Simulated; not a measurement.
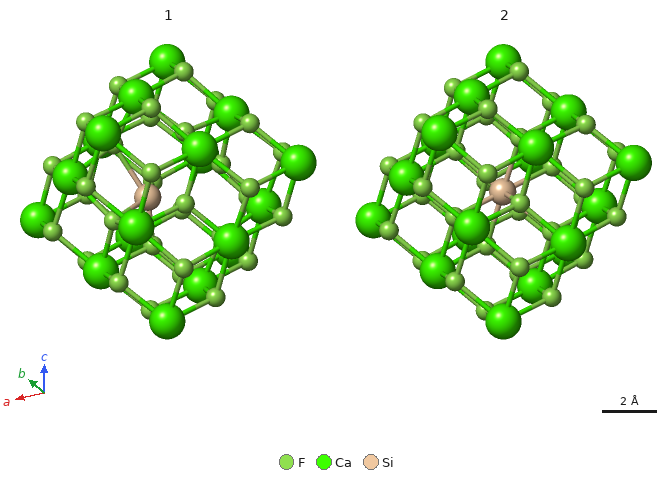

Two geometries of a defect cell of composition F₆₄Ca₃₁Si (cell charge −1), drawn at one scale. One is the start of a relaxation, the other its converged end. A ball-and-stick model of the atoms within 5.8 Å of the atom that moves most (axes of the cell of the calculation (origin shifted)), seen from a free direction.

Method: DFT, PBEsol, PAW, plane waves. Settings: plane-wave cutoff 420 eV; k-point mesh 1 × 1 × 1; mesh shifted by (0.25, 0.25, 0.25); collinear spin; atoms relaxed in a fixed cell; force threshold 0.03 eV/Å; at most 80 steps.

Q: Which of the two is the end point?

A: Structure 1 is the relaxed one. The largest move is that of the Si atom, 0.85 Å roughly along +a. By element the largest moves are Si 0.85 Å, F 0.34 Å, Ca 0.13 Å. The cell stays as it was. Among the contacts that change: F–Si 2.348 → 3.192 Å, F–Si 2.359 → 3.134 Å, F–Si 2.394 → 3.135 Å, F–Si 2.341 → 1.922 Å. Bond angles that change, for instance: Ca–F–Ca 109.3° → 118.1°, Ca–F–Ca 109.8° → 117.9°, Ca–F–Ca 109.5° → 117.2°. After 19 geometry steps the energy has fallen by 1.678 eV per cell of the calculation. The largest force component goes from 0.6 to 0.012 eV/Å. Cost: 52 s on 1 × NVIDIA GB300 Max-Q with 8 threads of Arm Neoverse-V2, peak memory 2.3 GiB.

Limits of the set-up: the cell is charged, on a uniform background, and energies carry no finite-size correction.
